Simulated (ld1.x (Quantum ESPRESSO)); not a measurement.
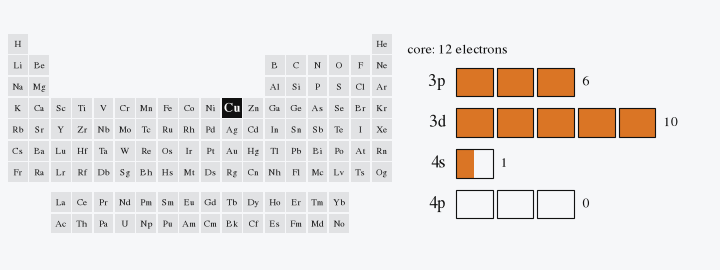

Left, the place of copper in the periodic table; right, the valence shells of the reference configuration: a box for each of the 2l + 1 orbitals, shaded by the share of the shell that is filled, with the electron count at the right.

**Cu: pseudopotential generation (part 1 of 2)**

- system: copper (Cu, Z = 29), core [Ne] 3s2, reference valence 3p6 3d10 4s1 4p0, valence charge 17.
- method: TM potential, Wu–Cohen, scalar-relativistic, made with ld1.x (Quantum ESPRESSO) 7.5

Input:
```
 &input
   title='Cu', zed=29., rel=1, dft='WC', iswitch=3,
   config='[Ar] 3d10 4s1 4p0 4f-2',
   nld=4, rlderiv=2.15, eminld=-7.0, emaxld=5.0, deld=0.02
 /
 &inputp
   pseudotype=2, tm=.true., lloc=2,
   nlcc=.true.,
   file_pseudopw='Cu.UPF', file_wfcaegen='ae.wfc', file_wfcncgen='nc.wfc', file_beta='beta', file_chi='chi'
 /
4
4S  1  0   1.00   0.00  1.95  1.95  0.0
3P  2  1   6.00   0.00  0.95  0.95  0.0
4F  4  3  -2.00   0.15  1.55  1.55  0.0
3D  3  2  10.00   0.00  1.05  1.05  0.0
 &test
   configts(1)='3p6 3d10 4s1 4p0'
 /
```

Input of the test run:
```
 &input
   title='Cu', zed=29., rel=1, dft='WC', iswitch=2,
   config='[Ar] 3d10 4s1 4p0 4f-2'
 /
 &test
   file_pseudo='Cu.UPF', nconf=8,
   configts(1)='3p6 3d10 4s1 4p0',
   configts(2)='3p6 3d10 4s0 4p0',
   configts(3)='3p6 3d9 4s0 4p0',
   configts(4)='3p6 3d8 4s0 4p0',
   configts(5)='3p6 3d7 4s0 4p0',
   configts(6)='3p6 3d10 4s0 4p1',
   configts(7)='3p6 3d10 4s0.5 4p0',
   configts(8)='3p5 3d10 4s1 4p0'
 /
```

Hardware: 1 CPU thread, shared host.

Run as:
```bash
ld1.x < Cu.in > Cu.out
```

Log:
```
     Program LD1 v.7.5
     --------------------------- All-electron run ----------------------------

     Cu
     scalar relativistic calculation

     atomic number is 29.00
     dft =WC   lsd =0 sic =0 latt =0  beta=0.20 tr2=1.0E-14
     Exchange-correlation= WC
                           (   1   4  11   4   0   0   0)
     mesh =1199 r(mesh) = 100.25372 a.u. xmin = -7.00 dx = 0.01250
     1 Ry =  13.60569312 eV, c = 137.03599908

     n l     nl                  e(Ry)          e(Ha)          e(eV)
     1 0     1S 1( 2.00)      -650.3733      -325.1867     -8848.7796
     2 0     2S 1( 2.00)       -78.0567       -39.0283     -1062.0149
     2 1     2P 1( 6.00)       -67.3998       -33.6999      -917.0207
     3 0     3S 1( 2.00)        -8.4135        -4.2068      -114.4718
     3 1     3P 1( 6.00)        -5.2959        -2.6480       -72.0546
     3 2     3D 1(10.00)        -0.3722        -0.1861        -5.0641
     4 0     4S 1( 1.00)        -0.3385        -0.1692        -4.6053
     4 1     4P 1( 0.00)        -0.0450        -0.0225        -0.6123

     final scf error:  1.2E-15 reached in  26 iterations

     Etot =   -3308.807024 Ry,   -1654.403512 Ha,  -45018.612978 eV

     Ekin =    3357.988489 Ry,    1678.994245 Ha,   45687.760898 eV
     Encl =   -7968.545444 Ry,   -3984.272722 Ha, -108417.583947 eV
     Eh   =    1435.916029 Ry,     717.958015 Ha,   19536.632846 eV
     Exc  =    -134.166099 Ry,     -67.083050 Ha,   -1825.422775 eV

     normalization and overlap integrals

     s(1S/1S) =  1.000000  <r> =   0.0521  <r2> =    0.0037  r(max) =   0.0341
     s(2S/2S) =  1.000000  <r> =   0.2353  <r2> =    0.0653  r(max) =   0.1960
     s(2P/2P) =  1.000000  <r> =   0.2064  <r2> =    0.0523  r(max) =   0.1585
     s(3S/3S) =  1.000000  <r> =   0.7123  <r2> =    0.5870  r(max) =   0.6112
     s(3P/3P) =  1.000000  <r> =   0.7496  <r2> =    0.6656  r(max) =   0.6189
     s(3D/3D) =  1.000000  <r> =   1.0467  <r2> =    1.5699  r(max) =   0.6036
     s(4S/4S) =  1.000000  <r> =   2.9020  <r2> =    9.9712  r(max) =   2.2710
     s(4P/4P) =  1.000000  <r> =   5.2538  <r2> =   34.7862  r(max) =   3.5173

     ------------------------ End of All-electron run ------------------------

     --------------------- Generating NC pseudopotential ---------------------

      Generating local pot.: lloc=2, matching radius rcloc =   1.0500

      Computing core charge for nlcc:

       r > 0.33 : true rho core
       r < 0.33 : rho core = a sin(br)/r    a=  73.28  b=   7.89

      Integrated core pseudo-charge :   6.08

      Wfc   4S  rcut= 1.930  Using Troullier-Martins method

      Wfc   3P  rcut= 0.959  Using Troullier-Martins method

      Wfc   4F  rcut= 1.541  Using Troullier-Martins method

     ------------------- End of pseudopotential generation -------------------

     --------------------------- All-electron run ----------------------------

     Cu
     scalar relativistic calculation

     atomic number is 29.00
     dft =WC   lsd =0 sic =0 latt =0  beta=0.20 tr2=1.0E-14
     Exchange-correlation= WC
                           (   1   4  11   4   0   0   0)
     mesh =1199 r(mesh) = 100.25372 a.u. xmin = -7.00 dx = 0.01250
     1 Ry =  13.60569312 eV, c = 137.03599908

     n l     nl                  e(Ry)          e(Ha)          e(eV)
     1 0     1S 1( 2.00)      -650.3733      -325.1867     -8848.7796
     2 0     2S 1( 2.00)       -78.0567       -39.0283     -1062.0149
     2 1     2P 1( 6.00)       -67.3998       -33.6999      -917.0207
     3 0     3S 1( 2.00)        -8.4135        -4.2068      -114.4718
     3 1     3P 1( 6.00)        -5.2959        -2.6480       -72.0546
     3 2     3D 1(10.00)        -0.3722        -0.1861        -5.0641
     4 0     4S 1( 1.00)        -0.3385        -0.1692        -4.6053
     4 1     4P 1( 0.00)        -0.0450        -0.0225        -0.6123

     final scf error:  1.2E-15 reached in  26 iterations

     Etot =   -3308.807024 Ry,   -1654.403512 Ha,  -45018.612978 eV

     Ekin =    3357.988489 Ry,    1678.994245 Ha,   45687.760898 eV
     Encl =   -7968.545444 Ry,   -3984.272722 Ha, -108417.583947 eV
     Eh   =    1435.916029 Ry,     717.958015 Ha,   19536.632846 eV
     Exc  =    -134.166099 Ry,     -67.083050 Ha,   -1825.422775 eV

     normalization and overlap integrals

     s(1S/1S) =  1.000000  <r> =   0.0521  <r2> =    0.0037  r(max) =   0.0341
     s(2S/2S) =  1.000000  <r> =   0.2353  <r2> =    0.0653  r(max) =   0.1960
     s(2P/2P) =  1.000000  <r> =   0.2064  <r2> =    0.0523  r(max) =   0.1585
     s(3S/3S) =  1.000000  <r> =   0.7123  <r2> =    0.5870  r(max) =   0.6112
     s(3P/3P) =  1.000000  <r> =   0.7496  <r2> =    0.6656  r(max) =   0.6189
     s(3D/3D) =  1.000000  <r> =   1.0467  <r2> =    1.5699  r(max) =   0.6036
     s(4S/4S) =  1.000000  <r> =   2.9020  <r2> =    9.9712  r(max) =   2.2710
     s(4P/4P) =  1.000000  <r> =   5.2538  <r2> =   34.7862  r(max) =   3.5173

     ------------------------ End of All-electron run ------------------------

     Computing logarithmic derivative in   2.14679
     Computing logarithmic derivative in   2.14679
     Computing the partial wave expansion
     R is outside the sphere for l=    0 j= 0.00
     R is outside the sphere for l=    1 j= 0.00
       no projector for channel:   2
     R is outside the sphere for l=    3 j= 0.00

     ---------------------- Testing the pseudopotential ----------------------

     Cu
     scalar relativistic calculation

     atomic number is 29.00   valence charge is 17.00
     dft =WC   lsd =0 sic =0 latt =0  beta=0.20 tr2=1.0E-14
     mesh =1199 r(mesh) = 100.25372 xmin = -7.00 dx = 0.01250

     n l     nl             e AE (Ry)        e PS (Ry)    De AE-PS (Ry)
     2 1     3P   1( 6.00)       -5.29592       -5.29599        0.00007
     3 2     3D   1(10.00)       -0.37220       -0.37221        0.00001
     1 0     4S   1( 1.00)       -0.33848       -0.33848        0.00000
     3 1     4P   1( 0.00)       -0.04500       -0.04379       -0.00121

     eps = 8.2E-15  iter = 29

     Etot =   -3308.807024 Ry,   -1654.403512 Ha,  -45018.612978 eV
     Etotps =  -319.702068 Ry,    -159.851034 Ha,   -4349.768228 eV

     Ekin =     220.217294 Ry,     110.108647 Ha,    2996.208924 eV
     Encl =    -792.648592 Ry,    -396.324296 Ha,  -10784.533496 eV
     Ehrt =     271.326139 Ry,     135.663070 Ha,    3691.580189 eV
     Ecxc =     -56.992529 Ry,     -28.496264 Ha,    -775.422856 eV
     (Ecc =     -20.104416 Ry,     -10.052208 Ha,    -273.534519 eV)
     Epseu=      38.395619 Ry,      19.197810 Ha,     522.399011 eV

     ---------------------- End of pseudopotential test ----------------------
```

Output of the test run (extracts):
```
     ---------------------- Testing the pseudopotential ----------------------

     Cu
     scalar relativistic calculation

     atomic number is 29.00   valence charge is 17.00
     dft =WC   lsd =0 sic =0 latt =0  beta=0.20 tr2=1.0E-14
     mesh =1199 r(mesh) = 100.25372 xmin = -7.00 dx = 0.01250

     n l     nl             e AE (Ry)        e PS (Ry)    De AE-PS (Ry)
     2 1     3P   1( 6.00)       -5.29592       -5.29599        0.00007
     3 2     3D   1(10.00)       -0.37220       -0.37221        0.00001
     1 0     4S   1( 1.00)       -0.33848       -0.33848        0.00000
     3 1     4P   1( 0.00)       -0.04500       -0.04379       -0.00121

     eps = 6.7E-15  iter = 28

     Etot =   -3308.807024 Ry,   -1654.403512 Ha,  -45018.612978 eV
     Etotps =  -319.702070 Ry,    -159.851035 Ha,   -4349.768252 eV

     Ekin =     220.217292 Ry,     110.108646 Ha,    2996.208901 eV
     Encl =    -792.648592 Ry,    -396.324296 Ha,  -10784.533499 eV
     Ehrt =     271.326140 Ry,     135.663070 Ha,    3691.580191 eV
     Ecxc =     -56.992529 Ry,     -28.496264 Ha,    -775.422856 eV
     (Ecc =     -20.104416 Ry,     -10.052208 Ha,    -273.534519 eV)
     Epseu=      38.395619 Ry,      19.197810 Ha,     522.399011 eV

     ---------------------- End of pseudopotential test ----------------------

     ---------------------- Testing the pseudopotential ----------------------

     Cu
     scalar relativistic calculation

     atomic number is 29.00   valence charge is 17.00
     dft =WC   lsd =0 sic =0 latt =0  beta=0.20 tr2=1.0E-14
     mesh =1199 r(mesh) = 100.25372 xmin = -7.00 dx = 0.01250

     n l     nl             e AE (Ry)        e PS (Ry)    De AE-PS (Ry)
     2 1     3P   1( 6.00)       -5.92985       -5.92553       -0.00431
     3 2     3D   1(10.00)       -1.00383       -1.00204       -0.00179
     1 0     4S   1( 0.00)       -0.86454       -0.86688        0.00234
     3 1     4P   1( 0.00)       -0.46954       -0.46674       -0.00280

     eps = 1.2E-15  iter = 15

     Etot =   -3308.212275 Ry,   -1654.106137 Ha,  -45010.520997 eV
     Etotps =  -319.106388 Ry,    -159.553194 Ha,   -4341.663593 eV
     dEtot_ae =       0.594750 Ry
     dEtot_ps =       0.595681 Ry,   Delta E=      -0.000932 Ry

     Ekin =     221.628395 Ry,     110.814198 Ha,    3015.407933 eV
     Encl =    -782.694997 Ry,    -391.347498 Ha,  -10649.107935 eV
     Ehrt =     260.892239 Ry,     130.446120 Ha,    3549.619744 eV
     Ecxc =     -56.729446 Ry,     -28.364723 Ha,    -771.843435 eV
     (Ecc =     -20.104416 Ry,     -10.052208 Ha,    -273.534519 eV)
     Epseu=      37.797420 Ry,      18.898710 Ha,     514.260102 eV

     ---------------------- End of pseudopotential test ----------------------

     ---------------------- Testing the pseudopotential ----------------------

     Cu
     scalar relativistic calculation

     atomic number is 29.00   valence charge is 17.00
     dft =WC   lsd =0 sic =0 latt =0  beta=0.20 tr2=1.0E-14
     mesh =1199 r(mesh) = 100.25372 xmin = -7.00 dx = 0.01250

     n l     nl             e AE (Ry)        e PS (Ry)    De AE-PS (Ry)
     2 1     3P   1( 6.00)       -7.16778       -7.16731       -0.00047
     3 2     3D   1( 9.00)       -2.17835       -2.17806       -0.00028
     1 0     4S   1( 0.00)       -1.62841       -1.66904        0.04064  !
     3 1     4P   1( 0.00)       -1.11319       -1.10611       -0.00708  !

     eps = 3.6E-15  iter = 17

     Etot =   -3306.643956 Ry,   -1653.321978 Ha,  -44989.182935 eV
     Etotps =  -317.539396 Ry,    -158.769698 Ha,   -4320.343579 eV
     dEtot_ae =       2.163068 Ry
     dEtot_ps =       2.162674 Ry,   Delta E=       0.000395 Ry

     Ekin =     218.577109 Ry,     109.288555 Ha,    2973.893070 eV
     Encl =    -760.690905 Ry,    -380.345453 Ha,  -10349.727016 eV
     Ehrt =     241.976674 Ry,     120.988337 Ha,    3292.260364 eV
     Ecxc =     -55.680435 Ry,     -27.840218 Ha,    -757.570913 eV
     (Ecc =     -20.104416 Ry,     -10.052208 Ha,    -273.534519 eV)
     Epseu=      38.278161 Ry,      19.139081 Ha,     520.800916 eV

     ---------------------- End of pseudopotential test ----------------------

     ---------------------- Testing the pseudopotential ----------------------

     Cu
     scalar relativistic calculation

     atomic number is 29.00   valence charge is 17.00
     dft =WC   lsd =0 sic =0 latt =0  beta=0.20 tr2=1.0E-14
     mesh =1199 r(mesh) = 100.25372 xmin = -7.00 dx = 0.01250

     n l     nl             e AE (Ry)        e PS (Ry)    De AE-PS (Ry)
     2 1     3P   1( 6.00)       -8.65218       -8.66333        0.01115  !
     3 2     3D   1( 8.00)       -3.59613       -3.60223        0.00610  !
     1 0     4S   1( 0.00)       -2.52010       -2.52010        0.00000
     3 1     4P   1( 0.00)       -1.89815       -1.88606       -0.01209  !

     eps = 7.2E-15  iter = 14

     Etot =   -3303.775111 Ry,   -1651.887555 Ha,  -44950.150302 eV
     Etotps =  -314.667831 Ry,    -157.333916 Ha,   -4281.273945 eV
     dEtot_ae =       5.031914 Ry
     dEtot_ps =       5.034239 Ry,   Delta E=      -0.002325 Ry

     Ekin =     213.049400 Ry,     106.524700 Ha,    2898.684756 eV
     Encl =    -733.083602 Ry,    -366.541801 Ha,   -9974.110522 eV
     Ehrt =     220.510623 Ry,     110.255311 Ha,    3000.199862 eV
     Ecxc =     -54.282069 Ry,     -27.141035 Ha,    -738.545174 eV
     (Ecc =     -20.104416 Ry,     -10.052208 Ha,    -273.534519 eV)
     Epseu=      39.137817 Ry,      19.568909 Ha,     532.497134 eV

     ---------------------- End of pseudopotential test ----------------------

     ---------------------- Testing the pseudopotential ----------------------

     Cu
     scalar relativistic calculation

     atomic number is 29.00   valence charge is 17.00
     dft =WC   lsd =0 sic =0 latt =0  beta=0.20 tr2=1.0E-14
     mesh =1199 r(mesh) = 100.25372 xmin = -7.00 dx = 0.01250

     n l     nl             e AE (Ry)        e PS (Ry)    De AE-PS (Ry)
     2 1     3P   1( 6.00)      -10.33099      -10.36079        0.02980  !
     3 2     3D   1( 7.00)       -5.21539       -5.23139        0.01599  !
     1 0     4S   1( 0.00)       -3.51880       -3.51880        0.00000
     3 1     4P   1( 0.00)       -2.80086       -2.78345       -0.01741  !

     eps = 2.6E-15  iter = 13

     Etot =   -3299.385209 Ry,   -1649.692604 Ha,  -44890.422643 eV
     Etotps =  -310.266716 Ry,    -155.133358 Ha,   -4221.393722 eV
     dEtot_ae =       9.421816 Ry
     dEtot_ps =       9.435354 Ry,   Delta E=      -0.013538 Ry

     Ekin =     204.947211 Ry,     102.473605 Ha,    2788.448858 eV
     Encl =    -700.616574 Ry,    -350.308287 Ha,   -9532.374103 eV
     Ehrt =     197.652223 Ry,      98.826112 Ha,    2689.195493 eV
     Ecxc =     -52.590688 Ry,     -26.295344 Ha,    -715.532760 eV
     (Ecc =     -20.104416 Ry,     -10.052208 Ha,    -273.534519 eV)
     Epseu=      40.341112 Ry,      20.170556 Ha,     548.868791 eV

     ---------------------- End of pseudopotential test ----------------------
```

(Continued in part 2.) Outcome of the run: generated, with a ghost state.

Cost: the calculation behind this took 1.8 s of wall time on one thread (processor not recorded).
